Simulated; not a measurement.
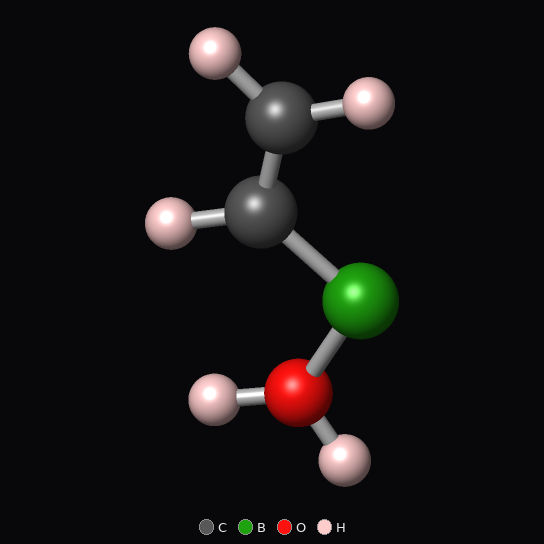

Ball-and-stick drawing of a structure.

Identify the structure.

Formula C2H5BO. All atoms lie on one plane. Coordination: 2 C trigonal planar; 1 B bent; 1 O trigonal planar.

More results for the same structure follow; atom numbers are the same in all pictures, views and colours differ. Computed geometry: PBE0-D4/def2-TZVP optimisation. No frequency run is at hand to confirm it as a minimum.

## Geometry

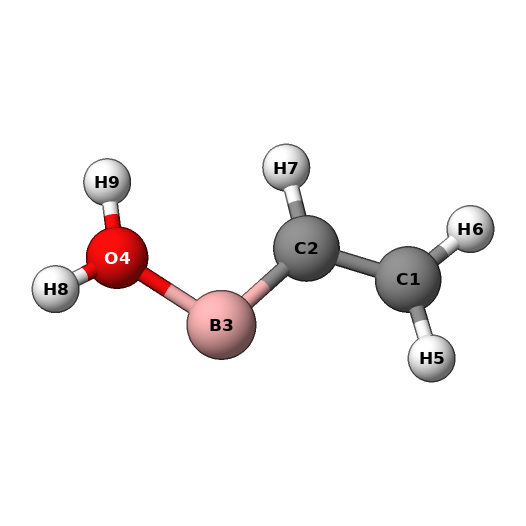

Atoms carry their numbers in the input. No frequency run is at hand to confirm it as a minimum.

What are the angles C2–C1–H5, C2–C1–H6, C1–C2–B3, C1–C2–H7, B3–C2–H7, C2–B3–O4, B3–O4–H8, B3–O4–H9?

| angle | degrees |
| --- | --- |
| C2–C1–H5 | 119.9 |
| C2–C1–H6 | 123.0 |
| C1–C2–B3 | 120.3 |
| C1–C2–H7 | 117.4 |
| B3–C2–H7 | 122.4 |
| C2–B3–O4 | 102.6 |
| B3–O4–H8 | 115.1 |
| B3–O4–H9 | 129.5 |

## Electronic properties

No frequency run is at hand to confirm it as a minimum. Level of theory: RKS PBE0-D4/def2-TZVPP.

Predict the main results.

- HOMO energy (Kohn–Sham orbital): −4.41 eV
- LUMO energy (Kohn–Sham orbital): −1.18 eV
- HOMO–LUMO gap: 3.23 eV
- dispersion correction: −10.8 kJ/mol

## Dipole moment

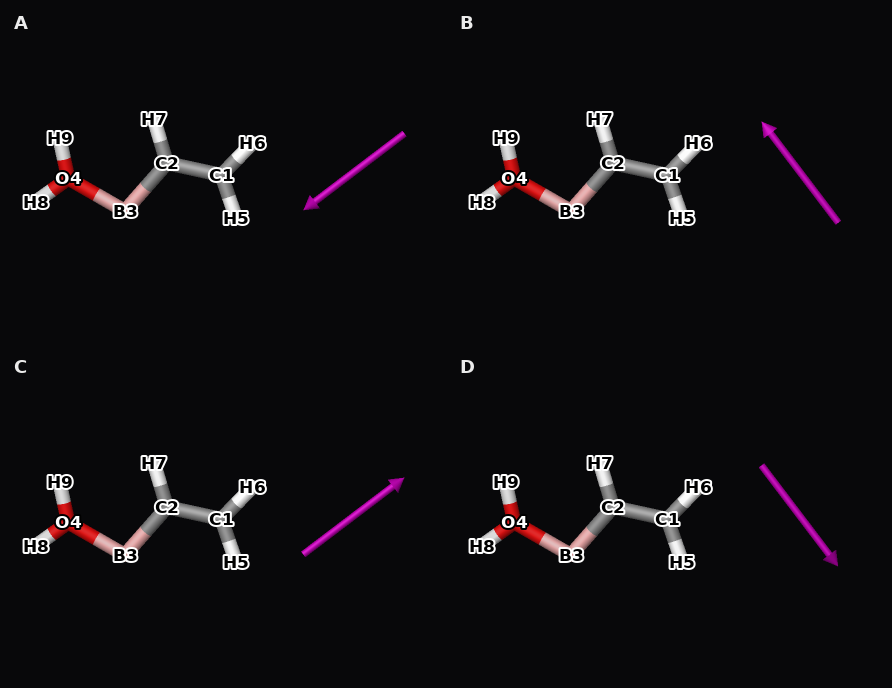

The same molecule four times, each with an arrow. No frequency run is at hand to confirm it as a minimum. Properties computed with RKS PBE0-D4/def2-TZVP.

Which arrow points along the dipole moment, from the negative to the positive end?

B. The dipole moment is 4.73 D; it points from the side of H5 to the side of H9 (the outermost atoms at the two ends).

## Charges

The questions are on Mulliken charges. No frequency run is at hand to confirm it as a minimum. Level of theory: RKS PBE0-D4/def2-TZVP.

List the Mulliken charges.

```tsv
atom	value (e)
C1	−0.18
C2	−0.17
B3	−0.24
O4	−0.36
H5	0.15
H6	0.13
H7	0.03
H8	0.38
H9	0.26
```

Mulliken values depend strongly on the basis set and can even reverse the polarity of a bond.

Wall time of the runs with 9 atoms in the input: PBE0-D4/def2-TZVPP, 2.5 s; PBE0-D4/def2-TZVP, 45 s. They ran on 2 threads of Arm Neoverse V1. Launch command: `dft run in.yaml --threads 2 --pin off --events-out ev --progress --plain --max-ram 4352MiB`. This isn't a like-for-like benchmark. The hosts were shared with other jobs. The program was a development build.
